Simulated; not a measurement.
Molecular dynamics, with input and output: CH7FSi (part 1 of 5)

CH7FSi, computed with RHF/def2-SVP.

It belongs to a series of runs on one base structure; here: dynamics from the highest image of the converged band. Figures and captions count atoms from 1; the log counts them from 0 in places.

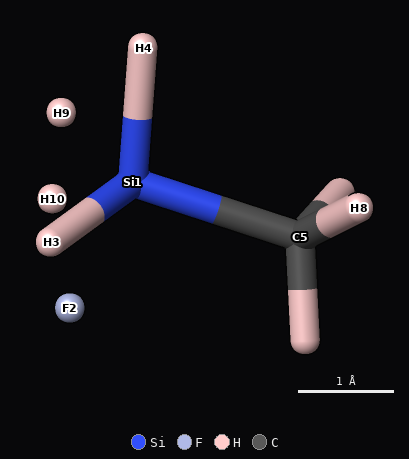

The input geometry (stick view, seen at a tilt; atoms are numbered from 1 in the order of the input).

Key numbers

| quantity | value |
| --- | --- |
| outcome | finished |
| mean temperature over the second half | 1864 K |
| trajectory | 200 steps, 100 fs |
| ensemble | nve |
| temperature in the input | 100.0 K |
| time step | 0.5 fs |
| potential energy (last step) | −11703.4888 eV |
| mean-field energy (last step) | −11703.4888 eV |
| largest force (length of the vector) (last step) | 3.996 eV/Å |
| hardware | 1 thread of Arm Neoverse V1, 24 GiB of memory available, shared host |
| wall time | 3.3 min |
| peak memory | 0.12 GiB |

Remarks

So short a trajectory is not equilibrated.

Input
```yaml
crystal:
  periodic: [false, false, false]
  atoms:
    - { symbol: Si, position_ang: [-0.21535, -0.022881, 0.017708] }
    - { symbol: F, position_ang: [-0.72764, -0.578174, 1.833565] }
    - { symbol: H, position_ang: [1.154067, 0.166138, 0.518215] }
    - { symbol: H, position_ang: [-0.308134, 0.944512, -1.116136] }
    - { symbol: C, position_ang: [-0.757431, -1.667583, -0.684852] }
    - { symbol: H, position_ang: [-0.515963, -2.489987, -0.012879] }
    - { symbol: H, position_ang: [-1.838875, -1.665297, -0.842818] }
    - { symbol: H, position_ang: [-0.284353, -1.83477, -1.654609] }
    - { symbol: H, position_ang: [-1.467706, 0.9632, 0.683604] }
    - { symbol: H, position_ang: [-1.332213, 0.364843, 1.3946] }
basis:
  gaussian: { orbitals: def2-SVP }
hamiltonian:
  xc: hf
md:
  timestep: 0.5
  n_steps: 200
  ensemble: nve
  temperature: 100.0
  initial_velocities: maxwell_boltzmann
  seed: 4128
```

Command:
```bash
dft run input.yaml --threads 1 --pin off --max-ram 2048MiB --backend cpu --events-out ev --progress --plain --runs-dir out
```

The program's output
```
Engine: dft, aarch64-unknown-linux-gnu
Functional definition: HF
  exchange = exact_x
  correlation = 0
861 factors; integrals over basis functions are off by at most 4.8e-4 eV
mean field evaluation 1: about -11699.2600 eV, gradient 3.2e1 eV
mean field evaluation 2: about -11699.2873 eV, gradient 3.2e1 eV
mean field evaluation 4: about -11701.6721 eV, gradient 3.0e0 eV
mean field evaluation 8: about -11701.7050 eV, gradient 1.1e-4 eV
mean field -11701.70501439 eV, -430.0297275783 hartree, gradient 2.1e-5 eV, S^2 0.000000; 0 other end points of the search recorded, 0 dependent functions left out
the calculation of the forces begins
reference -11701.70501439 eV, -430.0297275783 hartree; 18, 18 occupied and 63, 63 virtual orbitals, 861 factors
md step     0: t =     0.00 fs  T =   100.0 K  F+E_penalty+E_count = -11701.70501439 eV  E_kin = 0.103408 eV  conserved = -11701.60160639 eV  (32 SCF iters)
these checks for a lower state are left out or cut short: starts, cluster_reference, orbital_swaps, neighbouring_geometries, increment
861 factors; integrals over basis functions are off by at most 4.8e-4 eV
mean field evaluation 16: about -11701.7030 eV, gradient 2.4e-5 eV
mean field -11701.70296509 eV, -430.0296522677 hartree, gradient 2.4e-5 eV, S^2 0.000000; 0 other end points of the search recorded, 0 dependent functions left out
the calculation of the forces begins
reference -11701.70296509 eV, -430.0296522677 hartree; 18, 18 occupied and 63, 63 virtual orbitals, 861 factors
md step     1: t =     0.50 fs  T =    98.0 K  F+E_penalty+E_count = -11701.70296509 eV  E_kin = 0.101389 eV  conserved = -11701.60157652 eV  (24 SCF iters)
[... from here on the SCF iterations and repeated set-up lines of each step are left out, up to the last step ...]
md step     2: t =     1.00 fs  T =    92.5 K  F+E_penalty+E_count = -11701.69719599 eV  E_kin = 0.095693 eV  conserved = -11701.60150297 eV  (25 SCF iters)
md step     3: t =     1.50 fs  T =    84.6 K  F+E_penalty+E_count = -11701.68885138 eV  E_kin = 0.087444 eV  conserved = -11701.60140693 eV  (23 SCF iters)
md step     4: t =     2.00 fs  T =    75.5 K  F+E_penalty+E_count = -11701.67943612 eV  E_kin = 0.078123 eV  conserved = -11701.60131334 eV  (25 SCF iters)
md step     5: t =     2.50 fs  T =    66.9 K  F+E_penalty+E_count = -11701.67042364 eV  E_kin = 0.069180 eV  conserved = -11701.60124346 eV  (25 SCF iters)
md step     6: t =     3.00 fs  T =    59.7 K  F+E_penalty+E_count = -11701.66291843 eV  E_kin = 0.061709 eV  conserved = -11701.60120973 eV  (24 SCF iters)
md step     7: t =     3.50 fs  T =    54.4 K  F+E_penalty+E_count = -11701.65745837 eV  E_kin = 0.056245 eV  conserved = -11701.60121316 eV  (24 SCF iters)
md step     8: t =     4.00 fs  T =    51.0 K  F+E_penalty+E_count = -11701.65399579 eV  E_kin = 0.052751 eV  conserved = -11701.60124464 eV  (25 SCF iters)
md step     9: t =     4.50 fs  T =    49.1 K  F+E_penalty+E_count = -11701.65204250 eV  E_kin = 0.050754 eV  conserved = -11701.60128805 eV  (25 SCF iters)
md step    10: t =     5.00 fs  T =    48.0 K  F+E_penalty+E_count = -11701.65092323 eV  E_kin = 0.049598 eV  conserved = -11701.60132568 eV  (25 SCF iters)
md step    11: t =     5.50 fs  T =    47.1 K  F+E_penalty+E_count = -11701.65005377 eV  E_kin = 0.048710 eV  conserved = -11701.60134398 eV  (24 SCF iters)
md step    12: t =     6.00 fs  T =    46.2 K  F+E_penalty+E_count = -11701.64915389 eV  E_kin = 0.047816 eV  conserved = -11701.60133808 eV  (25 SCF iters)
md step    13: t =     6.50 fs  T =    45.5 K  F+E_penalty+E_count = -11701.64832180 eV  E_kin = 0.047008 eV  conserved = -11701.60131377 eV  (25 SCF iters)
md step    14: t =     7.00 fs  T =    45.1 K  F+E_penalty+E_count = -11701.64793983 eV  E_kin = 0.046654 eV  conserved = -11701.60128584 eV  (24 SCF iters)
md step    15: t =     7.50 fs  T =    45.6 K  F+E_penalty+E_count = -11701.64844345 eV  E_kin = 0.047172 eV  conserved = -11701.60127180 eV  (25 SCF iters)
md step    16: t =     8.00 fs  T =    47.2 K  F+E_penalty+E_count = -11701.65005162 eV  E_kin = 0.048768 eV  conserved = -11701.60128345 eV  (24 SCF iters)
md step    17: t =     8.50 fs  T =    49.6 K  F+E_penalty+E_count = -11701.65258658 eV  E_kin = 0.051266 eV  conserved = -11701.60132087 eV  (25 SCF iters)
md step    18: t =     9.00 fs  T =    52.3 K  F+E_penalty+E_count = -11701.65547648 eV  E_kin = 0.054105 eV  conserved = -11701.60137105 eV  (25 SCF iters)
md step    19: t =     9.50 fs  T =    54.7 K  F+E_penalty+E_count = -11701.65795189 eV  E_kin = 0.056537 eV  conserved = -11701.60141469 eV  (24 SCF iters)
md step    20: t =    10.00 fs  T =    56.0 K  F+E_penalty+E_count = -11701.65934621 eV  E_kin = 0.057912 eV  conserved = -11701.60143415 eV  (25 SCF iters)
md step    21: t =    10.50 fs  T =    56.0 K  F+E_penalty+E_count = -11701.65936991 eV  E_kin = 0.057949 eV  conserved = -11701.60142078 eV  (25 SCF iters)
md step    22: t =    11.00 fs  T =    55.0 K  F+E_penalty+E_count = -11701.65824595 eV  E_kin = 0.056868 eV  conserved = -11701.60137753 eV  (26 SCF iters)
md step    23: t =    11.50 fs  T =    53.5 K  F+E_penalty+E_count = -11701.65666493 eV  E_kin = 0.055348 eV  conserved = -11701.60131655 eV  (26 SCF iters)
md step    24: t =    12.00 fs  T =    52.5 K  F+E_penalty+E_count = -11701.65559320 eV  E_kin = 0.054339 eV  conserved = -11701.60125384 eV  (33 SCF iters)
md step    25: t =    12.50 fs  T =    53.0 K  F+E_penalty+E_count = -11701.65601721 eV  E_kin = 0.054814 eV  conserved = -11701.60120345 eV  (33 SCF iters)
md step    26: t =    13.00 fs  T =    55.7 K  F+E_penalty+E_count = -11701.65871978 eV  E_kin = 0.057548 eV  conserved = -11701.60117225 eV  (33 SCF iters)
md step    27: t =    13.50 fs  T =    60.9 K  F+E_penalty+E_count = -11701.66416982 eV  E_kin = 0.063012 eV  conserved = -11701.60115744 eV  (33 SCF iters)
md step    28: t =    14.00 fs  T =    69.1 K  F+E_penalty+E_count = -11701.67256776 eV  E_kin = 0.071421 eV  conserved = -11701.60114676 eV  (32 SCF iters)
md step    29: t =    14.50 fs  T =    80.2 K  F+E_penalty+E_count = -11701.68404393 eV  E_kin = 0.082922 eV  conserved = -11701.60112189 eV  (32 SCF iters)
md step    30: t =    15.00 fs  T =    94.7 K  F+E_penalty+E_count = -11701.69895762 eV  E_kin = 0.097893 eV  conserved = -11701.60106432 eV  (32 SCF iters)
md step    31: t =    15.50 fs  T =   113.4 K  F+E_penalty+E_count = -11701.71820365 eV  E_kin = 0.117238 eV  conserved = -11701.60096551 eV  (31 SCF iters)
md step    32: t =    16.00 fs  T =   137.8 K  F+E_penalty+E_count = -11701.74338148 eV  E_kin = 0.142544 eV  conserved = -11701.60083780 eV  (31 SCF iters)
md step    33: t =    16.50 fs  T =   170.1 K  F+E_penalty+E_count = -11701.77664312 eV  E_kin = 0.175911 eV  conserved = -11701.60073235 eV  (30 SCF iters)
md step    34: t =    17.00 fs  T =   212.0 K  F+E_penalty+E_count = -11701.81997743 eV  E_kin = 0.219221 eV  conserved = -11701.60075688 eV  (31 SCF iters)
md step    35: t =    17.50 fs  T =   263.6 K  F+E_penalty+E_count = -11701.87369841 eV  E_kin = 0.272617 eV  conserved = -11701.60108115 eV  (30 SCF iters)
md step    36: t =    18.00 fs  T =   321.3 K  F+E_penalty+E_count = -11701.93413749 eV  E_kin = 0.332252 eV  conserved = -11701.60188595 eV  (30 SCF iters)
md step    37: t =    18.50 fs  T =   375.5 K  F+E_penalty+E_count = -11701.99143393 eV  E_kin = 0.388265 eV  conserved = -11701.60316912 eV  (30 SCF iters)
md step    38: t =    19.00 fs  T =   412.0 K  F+E_penalty+E_count = -11702.03037859 eV  E_kin = 0.426012 eV  conserved = -11701.60436704 eV  (30 SCF iters)
md step    39: t =    19.50 fs  T =   420.9 K  F+E_penalty+E_count = -11702.03940750 eV  E_kin = 0.435232 eV  conserved = -11701.60417540 eV  (30 SCF iters)
md step    40: t =    20.00 fs  T =   412.8 K  F+E_penalty+E_count = -11702.02859267 eV  E_kin = 0.426898 eV  conserved = -11701.60169493 eV  (29 SCF iters)
md step    41: t =    20.50 fs  T =   425.4 K  F+E_penalty+E_count = -11702.03870626 eV  E_kin = 0.439892 eV  conserved = -11701.59881396 eV  (29 SCF iters)
md step    42: t =    21.00 fs  T =   495.4 K  F+E_penalty+E_count = -11702.11153498 eV  E_kin = 0.512234 eV  conserved = -11701.59930065 eV  (29 SCF iters)
md step    43: t =    21.50 fs  T =   615.0 K  F+E_penalty+E_count = -11702.23917409 eV  E_kin = 0.635931 eV  conserved = -11701.60324356 eV  (29 SCF iters)
md step    44: t =    22.00 fs  T =   732.4 K  F+E_penalty+E_count = -11702.36400226 eV  E_kin = 0.757341 eV  conserved = -11701.60666106 eV  (29 SCF iters)
md step    45: t =    22.50 fs  T =   799.2 K  F+E_penalty+E_count = -11702.43353962 eV  E_kin = 0.826397 eV  conserved = -11701.60714256 eV  (30 SCF iters)
md step    46: t =    23.00 fs  T =   804.4 K  F+E_penalty+E_count = -11702.43722745 eV  E_kin = 0.831815 eV  conserved = -11701.60541280 eV  (30 SCF iters)
md step    47: t =    23.50 fs  T =   769.9 K  F+E_penalty+E_count = -11702.39919931 eV  E_kin = 0.796171 eV  conserved = -11701.60302853 eV  (32 SCF iters)
md step    48: t =    24.00 fs  T =   729.9 K  F+E_penalty+E_count = -11702.35576460 eV  E_kin = 0.754789 eV  conserved = -11701.60097601 eV  (31 SCF iters)
md step    49: t =    24.50 fs  T =   715.3 K  F+E_penalty+E_count = -11702.33937086 eV  E_kin = 0.739699 eV  conserved = -11701.59967182 eV  (30 SCF iters)
md step    50: t =    25.00 fs  T =   746.3 K  F+E_penalty+E_count = -11702.37102138 eV  E_kin = 0.771728 eV  conserved = -11701.59929297 eV  (30 SCF iters)
md step    51: t =    25.50 fs  T =   828.6 K  F+E_penalty+E_count = -11702.45684544 eV  E_kin = 0.856872 eV  conserved = -11701.59997344 eV  (31 SCF iters)
md step    52: t =    26.00 fs  T =   951.7 K  F+E_penalty+E_count = -11702.58593163 eV  E_kin = 0.984129 eV  conserved = -11701.60180280 eV  (30 SCF iters)
md step    53: t =    26.50 fs  T =  1087.9 K  F+E_penalty+E_count = -11702.72953326 eV  E_kin = 1.124949 eV  conserved = -11701.60458467 eV  (30 SCF iters)
md step    54: t =    27.00 fs  T =  1197.4 K  F+E_penalty+E_count = -11702.84551716 eV  E_kin = 1.238235 eV  conserved = -11701.60728219 eV  (29 SCF iters)
md step    55: t =    27.50 fs  T =  1245.8 K  F+E_penalty+E_count = -11702.89588801 eV  E_kin = 1.288269 eV  conserved = -11701.60761910 eV  (29 SCF iters)
md step    56: t =    28.00 fs  T =  1234.5 K  F+E_penalty+E_count = -11702.88036161 eV  E_kin = 1.276615 eV  conserved = -11701.60374628 eV  (29 SCF iters)
md step    57: t =    28.50 fs  T =  1218.0 K  F+E_penalty+E_count = -11702.85804099 eV  E_kin = 1.259463 eV  conserved = -11701.59857819 eV  (29 SCF iters)
md step    58: t =    29.00 fs  T =  1260.0 K  F+E_penalty+E_count = -11702.90155201 eV  E_kin = 1.302902 eV  conserved = -11701.59864968 eV  (29 SCF iters)
md step    59: t =    29.50 fs  T =  1359.3 K  F+E_penalty+E_count = -11703.00952985 eV  E_kin = 1.405599 eV  conserved = -11701.60393056 eV  (29 SCF iters)
md step    60: t =    30.00 fs  T =  1449.8 K  F+E_penalty+E_count = -11703.10712179 eV  E_kin = 1.499239 eV  conserved = -11701.60788268 eV  (30 SCF iters)
md step    61: t =    30.50 fs  T =  1475.9 K  F+E_penalty+E_count = -11703.13377728 eV  E_kin = 1.526156 eV  conserved = -11701.60762080 eV  (31 SCF iters)
md step    62: t =    31.00 fs  T =  1435.0 K  F+E_penalty+E_count = -11703.08883108 eV  E_kin = 1.483859 eV  conserved = -11701.60497218 eV  (30 SCF iters)
md step    63: t =    31.50 fs  T =  1361.5 K  F+E_penalty+E_count = -11703.01005214 eV  E_kin = 1.407890 eV  conserved = -11701.60216234 eV  (31 SCF iters)
md step    64: t =    32.00 fs  T =  1296.3 K  F+E_penalty+E_count = -11702.94065481 eV  E_kin = 1.340459 eV  conserved = -11701.60019558 eV  (31 SCF iters)
md step    65: t =    32.50 fs  T =  1269.5 K  F+E_penalty+E_count = -11702.91206365 eV  E_kin = 1.312769 eV  conserved = -11701.59929505 eV  (30 SCF iters)
md step    66: t =    33.00 fs  T =  1295.3 K  F+E_penalty+E_count = -11702.93889652 eV  E_kin = 1.339417 eV  conserved = -11701.59947965 eV  (31 SCF iters)
md step    67: t =    33.50 fs  T =  1370.5 K  F+E_penalty+E_count = -11703.01800901 eV  E_kin = 1.417208 eV  conserved = -11701.60080139 eV  (31 SCF iters)
md step    68: t =    34.00 fs  T =  1474.4 K  F+E_penalty+E_count = -11703.12792588 eV  E_kin = 1.524668 eV  conserved = -11701.60325836 eV  (30 SCF iters)
md step    69: t =    34.50 fs  T =  1570.3 K  F+E_penalty+E_count = -11703.23011873 eV  E_kin = 1.623789 eV  conserved = -11701.60632991 eV  (32 SCF iters)
md step    70: t =    35.00 fs  T =  1615.8 K  F+E_penalty+E_count = -11703.27914057 eV  E_kin = 1.670900 eV  conserved = -11701.60824094 eV  (30 SCF iters)
md step    71: t =    35.50 fs  T =  1590.4 K  F+E_penalty+E_count = -11703.25090865 eV  E_kin = 1.644651 eV  conserved = -11701.60625791 eV  (29 SCF iters)
md step    72: t =    36.00 fs  T =  1527.4 K  F+E_penalty+E_count = -11703.17994215 eV  E_kin = 1.579466 eV  conserved = -11701.60047642 eV  (29 SCF iters)
md step    73: t =    36.50 fs  T =  1502.3 K  F+E_penalty+E_count = -11703.15072133 eV  E_kin = 1.553457 eV  conserved = -11701.59726450 eV  (29 SCF iters)
md step    74: t =    37.00 fs  T =  1553.9 K  F+E_penalty+E_count = -11703.20798968 eV  E_kin = 1.606831 eV  conserved = -11701.60115866 eV  (29 SCF iters)
md step    75: t =    37.50 fs  T =  1635.2 K  F+E_penalty+E_count = -11703.29767595 eV  E_kin = 1.690895 eV  conserved = -11701.60678077 eV  (30 SCF iters)
md step    76: t =    38.00 fs  T =  1672.0 K  F+E_penalty+E_count = -11703.33724501 eV  E_kin = 1.729031 eV  conserved = -11701.60821444 eV  (30 SCF iters)
md step    77: t =    38.50 fs  T =  1638.6 K  F+E_penalty+E_count = -11703.30034312 eV  E_kin = 1.694438 eV  conserved = -11701.60590518 eV  (32 SCF iters)
md step    78: t =    39.00 fs  T =  1561.7 K  F+E_penalty+E_count = -11703.21758619 eV  E_kin = 1.614932 eV  conserved = -11701.60265431 eV  (32 SCF iters)
md step    79: t =    39.50 fs  T =  1486.7 K  F+E_penalty+E_count = -11703.13756843 eV  E_kin = 1.537394 eV  conserved = -11701.60017399 eV  (32 SCF iters)
md step    80: t =    40.00 fs  T =  1450.9 K  F+E_penalty+E_count = -11703.09927720 eV  E_kin = 1.500316 eV  conserved = -11701.59896109 eV  (35 SCF iters)
md step    81: t =    40.50 fs  T =  1473.0 K  F+E_penalty+E_count = -11703.12229090 eV  E_kin = 1.523250 eV  conserved = -11701.59904117 eV  (26 SCF iters)
md step    82: t =    41.00 fs  T =  1552.2 K  F+E_penalty+E_count = -11703.20540492 eV  E_kin = 1.605053 eV  conserved = -11701.60035240 eV  (36 SCF iters)
md step    83: t =    41.50 fs  T =  1667.8 K  F+E_penalty+E_count = -11703.32743136 eV  E_kin = 1.724605 eV  conserved = -11701.60282587 eV  (35 SCF iters)
md step    84: t =    42.00 fs  T =  1782.4 K  F+E_penalty+E_count = -11703.44920455 eV  E_kin = 1.843140 eV  conserved = -11701.60606462 eV  (32 SCF iters)
md step    85: t =    42.50 fs  T =  1850.1 K  F+E_penalty+E_count = -11703.52174653 eV  E_kin = 1.913121 eV  conserved = -11701.60862580 eV  (32 SCF iters)
md step    86: t =    43.00 fs  T =  1839.8 K  F+E_penalty+E_count = -11703.51030803 eV  E_kin = 1.902544 eV  conserved = -11701.60776366 eV  (29 SCF iters)
md step    87: t =    43.50 fs  T =  1771.1 K  F+E_penalty+E_count = -11703.43368969 eV  E_kin = 1.831446 eV  conserved = -11701.60224412 eV  (30 SCF iters)
md step    88: t =    44.00 fs  T =  1719.0 K  F+E_penalty+E_count = -11703.37475447 eV  E_kin = 1.777549 eV  conserved = -11701.59720542 eV  (30 SCF iters)
md step    89: t =    44.50 fs  T =  1745.6 K  F+E_penalty+E_count = -11703.40437665 eV  E_kin = 1.805070 eV  conserved = -11701.59930702 eV  (30 SCF iters)
md step    90: t =    45.00 fs  T =  1825.9 K  F+E_penalty+E_count = -11703.49345538 eV  E_kin = 1.888077 eV  conserved = -11701.60537823 eV  (32 SCF iters)
md step    91: t =    45.50 fs  T =  1881.7 K  F+E_penalty+E_count = -11703.55398737 eV  E_kin = 1.945789 eV  conserved = -11701.60819804 eV  (30 SCF iters)
md step    92: t =    46.00 fs  T =  1868.7 K  F+E_penalty+E_count = -11703.53907071 eV  E_kin = 1.932380 eV  conserved = -11701.60669102 eV  (30 SCF iters)
md step    93: t =    46.50 fs  T =  1800.8 K  F+E_penalty+E_count = -11703.46576494 eV  E_kin = 1.862183 eV  conserved = -11701.60358221 eV  (30 SCF iters)
md step    94: t =    47.00 fs  T =  1719.8 K  F+E_penalty+E_count = -11703.37927858 eV  E_kin = 1.778362 eV  conserved = -11701.60091645 eV  (30 SCF iters)
md step    95: t =    47.50 fs  T =  1664.9 K  F+E_penalty+E_count = -11703.32100106 eV  E_kin = 1.721631 eV  conserved = -11701.59937048 eV  (30 SCF iters)
md step    96: t =    48.00 fs  T =  1660.2 K  F+E_penalty+E_count = -11703.31577527 eV  E_kin = 1.716763 eV  conserved = -11701.59901208 eV  (30 SCF iters)
md step    97: t =    48.50 fs  T =  1711.2 K  F+E_penalty+E_count = -11703.36939133 eV  E_kin = 1.769552 eV  conserved = -11701.59983960 eV  (30 SCF iters)
md step    98: t =    49.00 fs  T =  1804.9 K  F+E_penalty+E_count = -11703.46829287 eV  E_kin = 1.866399 eV  conserved = -11701.60189415 eV  (30 SCF iters)
md step    99: t =    49.50 fs  T =  1909.6 K  F+E_penalty+E_count = -11703.57970521 eV  E_kin = 1.974724 eV  conserved = -11701.60498121 eV  (30 SCF iters)
md step   100: t =    50.00 fs  T =  1981.1 K  F+E_penalty+E_count = -11703.65654802 eV  E_kin = 2.048579 eV  conserved = -11701.60796947 eV  (30 SCF iters)
md step   101: t =    50.50 fs  T =  1981.3 K  F+E_penalty+E_count = -11703.65705471 eV  E_kin = 2.048807 eV  conserved = -11701.60824738 eV  (30 SCF iters)
md step   102: t =    51.00 fs  T =  1914.5 K  F+E_penalty+E_count = -11703.58345869 eV  E_kin = 1.979741 eV  conserved = -11701.60371811 eV  (29 SCF iters)
md step   103: t =    51.50 fs  T =  1845.1 K  F+E_penalty+E_count = -11703.50599901 eV  E_kin = 1.907988 eV  conserved = -11701.59801136 eV  (29 SCF iters)
md step   104: t =    52.00 fs  T =  1844.5 K  F+E_penalty+E_count = -11703.50590773 eV  E_kin = 1.907331 eV  conserved = -11701.59857626 eV  (30 SCF iters)
md step   105: t =    52.50 fs  T =  1906.3 K  F+E_penalty+E_count = -11703.57575867 eV  E_kin = 1.971277 eV  conserved = -11701.60448176 eV  (29 SCF iters)
md step   106: t =    53.00 fs  T =  1956.7 K  F+E_penalty+E_count = -11703.63147200 eV  E_kin = 2.023340 eV  conserved = -11701.60813153 eV  (30 SCF iters)
md step   107: t =    53.50 fs  T =  1941.9 K  F+E_penalty+E_count = -11703.61517990 eV  E_kin = 2.008077 eV  conserved = -11701.60710288 eV  (31 SCF iters)
md step   108: t =    54.00 fs  T =  1868.7 K  F+E_penalty+E_count = -11703.53636205 eV  E_kin = 1.932423 eV  conserved = -11701.60393881 eV  (31 SCF iters)
md step   109: t =    54.50 fs  T =  1778.5 K  F+E_penalty+E_count = -11703.44023004 eV  E_kin = 1.839157 eV  conserved = -11701.60107289 eV  (31 SCF iters)
md step   110: t =    55.00 fs  T =  1713.0 K  F+E_penalty+E_count = -11703.37081947 eV  E_kin = 1.771389 eV  conserved = -11701.59943050 eV  (31 SCF iters)
```
